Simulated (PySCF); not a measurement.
**Excited-state calculation, with input and output: C3H7N3Si**

- system: C3H7N3Si, SMILES Cn1cnnc1[SiH3]
- method: TDDFT CAM-B3LYP/def2-SVPD, vertical, gas phase, core orbitals frozen in the response (PySCF 2.14.0)

The geometry comes from this level: GFN2-xTB, normal-mode sample at 300 K. It belongs to a series of runs on one base structure; here: normal-mode sample 2 at 300 K.

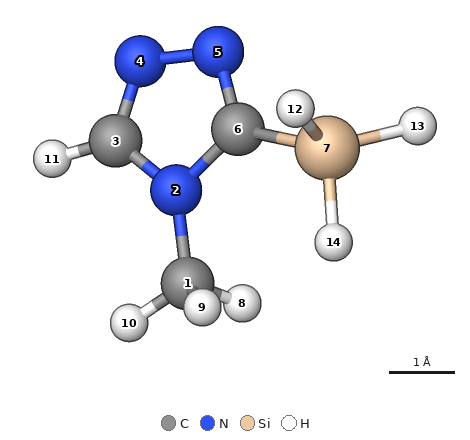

The structure as given in the input (ball-and-stick view, seen at a tilt; atoms are numbered from 1 in the order of the input).

Input file:
```
{"job": {"kind": "uv", "xc": "CAM-B3LYP", "basis": "def2-SVPD", "nstates": 5, "ntriplets": 2}, "charge": 0, "multiplicity": 1}
C     -1.016408    -1.323236     0.066718
N     -0.796399     0.123710     0.037910
C     -1.634410     1.195456     0.087207
N     -1.019174     2.290021    -0.230599
N      0.286476     2.026442    -0.468373
C      0.498212     0.706568    -0.152896
Si     2.154142    -0.122089     0.003675
H     -0.794583    -1.732522    -0.909384
H     -0.323714    -1.917237     0.831923
H     -2.054759    -1.633292     0.386378
H     -2.687187     1.239985     0.364428
H      2.715136     0.364272     1.360462
H      3.047172    -0.064117    -1.238846
H      1.942677    -1.586832     0.184423
```

The first line tells a small driver script what to run in PySCF; the rest is the geometry in Å.

Run on 1 CPU thread, shared host.

Command:
```bash
OMP_NUM_THREADS=1 python <driver script> task.json out
```

What the program printed:
```
coarse grid: 12408 points
cycle   1  E = -571.6551454983  dE =  9.225e-01  |g| = 4.733e-01  |ddm| = 5.234e+00
cycle   2  E = -571.5943121683  dE =  6.083e-02  |g| = 7.507e-01  |ddm| = 2.022e+00
cycle   3  E = -571.7198969232  dE = -1.256e-01  |g| = 6.369e-02  |ddm| = 1.183e+00
cycle   4  E = -571.7207601819  dE = -8.633e-04  |g| = 2.887e-02  |ddm| = 1.614e-01
cycle   5  E = -571.7209165806  dE = -1.564e-04  |g| = 1.389e-02  |ddm| = 5.003e-02
cycle   6  E = -571.7209573343  dE = -4.075e-05  |g| = 2.748e-03  |ddm| = 2.141e-02
cycle   7  E = -571.7209592958  dE = -1.961e-06  |g| = 1.107e-03  |ddm| = 6.413e-03
final grid: 116136 points
cycle   8  E = -571.8017800524  dE = -2.399e-05  |g| = 2.342e-03  |ddm| = 4.661e-02
cycle   9  E = -571.8017800961  dE = -4.371e-08  |g| = 2.521e-03  |ddm| = 1.031e-02
cycle  10  E = -571.8017815041  dE = -1.408e-06  |g| = 3.316e-04  |ddm| = 4.088e-03
cycle  11  E = -571.8017815228  dE = -1.867e-08  |g| = 2.064e-04  |ddm| = 6.933e-04
cycle  12  E = -571.8017815320  dE = -9.227e-09  |g| = 7.367e-05  |ddm| = 3.281e-04
cycle  13  E = -571.8017815332  dE = -1.181e-09  |g| = 1.475e-05  |ddm| = 1.355e-04
cycle  14  E = -571.8017815332  dE = -5.366e-11  |g| = 7.447e-06  |ddm| = 3.422e-05
```

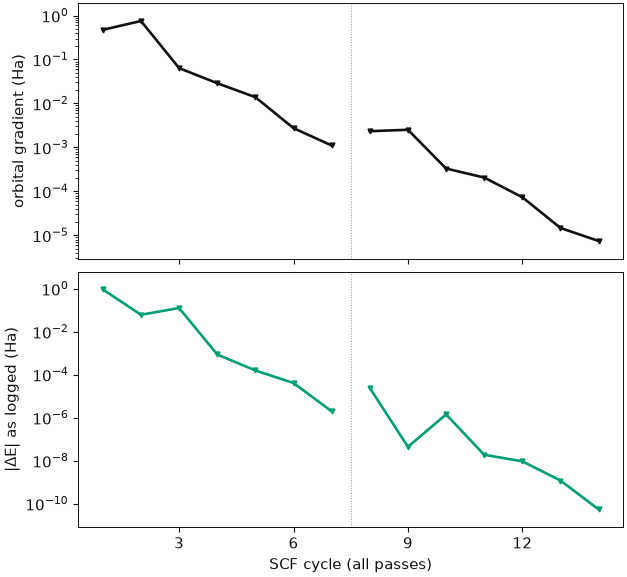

Convergence of the self-consistent field: orbital gradient and size of the energy change against the SCF cycle. The dotted line marks the change from a coarse to the final integration grid. The first 7 cycles use a coarse grid, the final grid takes over at cycle 8, and the field converges after 14 cycles in all.

```
converged SCF energy = -571.8017815332

Static polarisability (au): isotropic 84.650, principal 62.618 87.447 103.886

Singlet excitations
state   eV       nm        f      main configurations
  1   4.9756    249.2   0.00612   H->L 0.65, H-1->L 0.28
  2   5.8433    212.2   0.19957   H-1->L 0.66, H->L 0.27
  3   6.2565    198.2   0.01111   H->L+4 0.30, H->L+2 0.13, H-1->L+4 0.11
  4   6.6017    187.8   0.01942   H-2->L 0.53, H->L+1 0.09, H-3->L 0.08
  5   6.6977    185.1   0.01075   H->L+1 0.31, H-3->L 0.21, H-1->L+1 0.16

Triplet excitations (Tamm-Dancoff, eV): 3.9592 4.4210
```

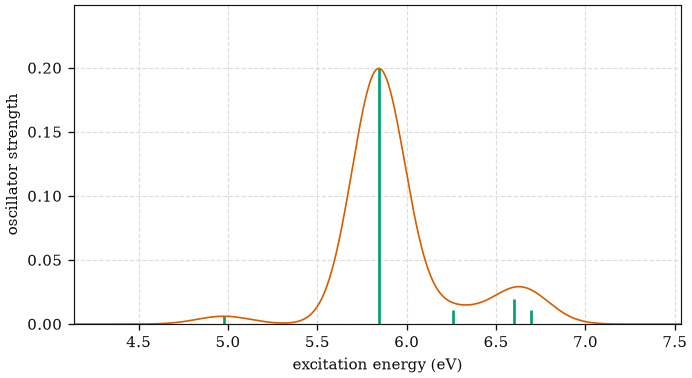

Computed excitations as sticks (degenerate states added up, dark ones marked on the axis), with a Gaussian envelope of 0.35 eV full width at half maximum, scaled to the tallest. Of the 5 states the lowest lies at 4.98 eV (f = 0.006); the strongest line is at 5.84 eV, or 212 nm (f = 0.200).

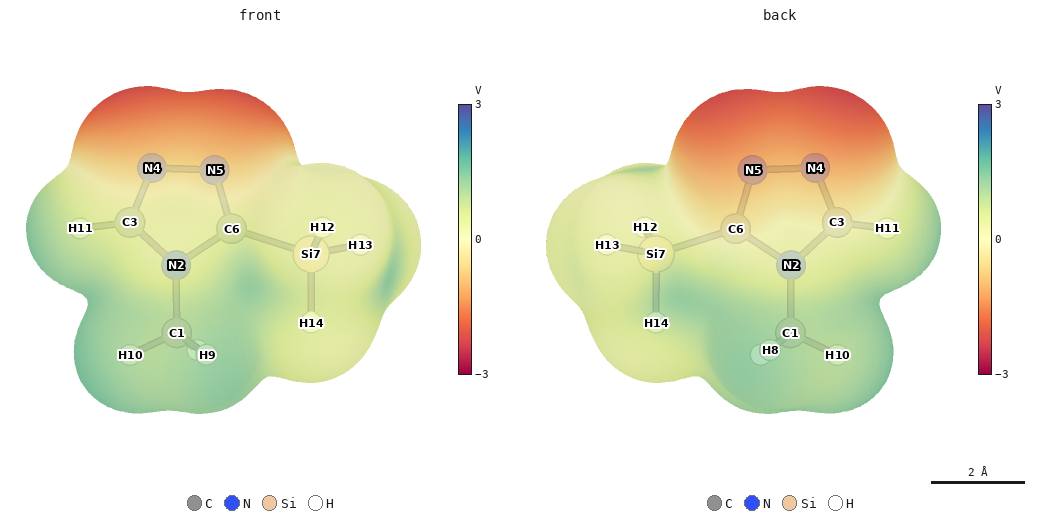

The molecular electrostatic potential painted on the density surface at 0.002 e/bohr³, seen face on and from behind; the colour scale runs from red (negative) to blue (positive). Its dipole moment is 5.61 D.

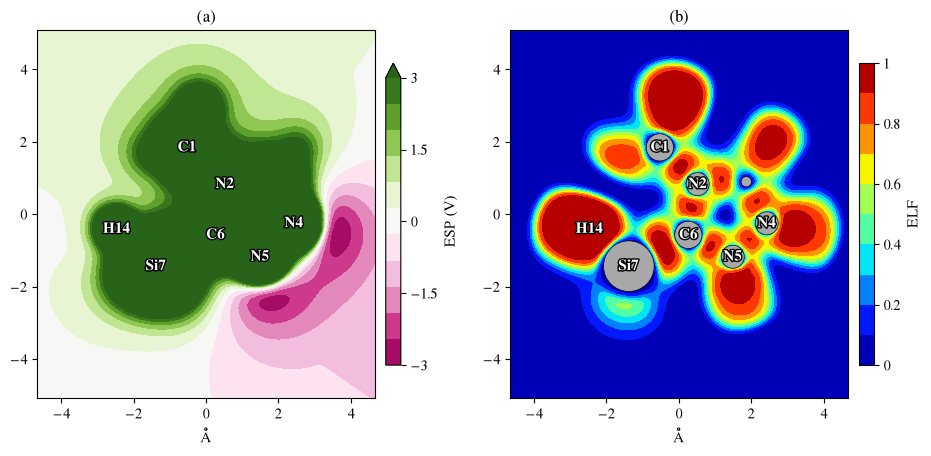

(a) molecular electrostatic potential; (b) electron localisation function on the plane of atoms C6, Si7 and H14. Grey discs, where drawn, cover atomic cores. Atoms in the plane: C, N, Si and H. C–Si (1.86 Å): the ELF peaks at about 1 between the atoms, which marks a shared electron pair. C–N (1.37 Å): the ELF peaks at about 0.90 between the atoms (localised, shared-pair bonding). Si–H (1.49 Å): the ELF climbs to about 1 towards the hydrogen, as it does in any bond to H.

Summary:

- outcome: converged
- total energy: −571.801782 hartree
- HOMO: −8.63 eV
- LUMO: 0.17 eV
- dipole moment: 5.61 D
- mean polarisability: 84.65 a.u.
- lowest singlet excitation: 4.98 eV
- wall time: 38 s
- peak memory: 0.93 GiB

Hardware used: one thread of Arm Neoverse V2. The machine was shared with other jobs.
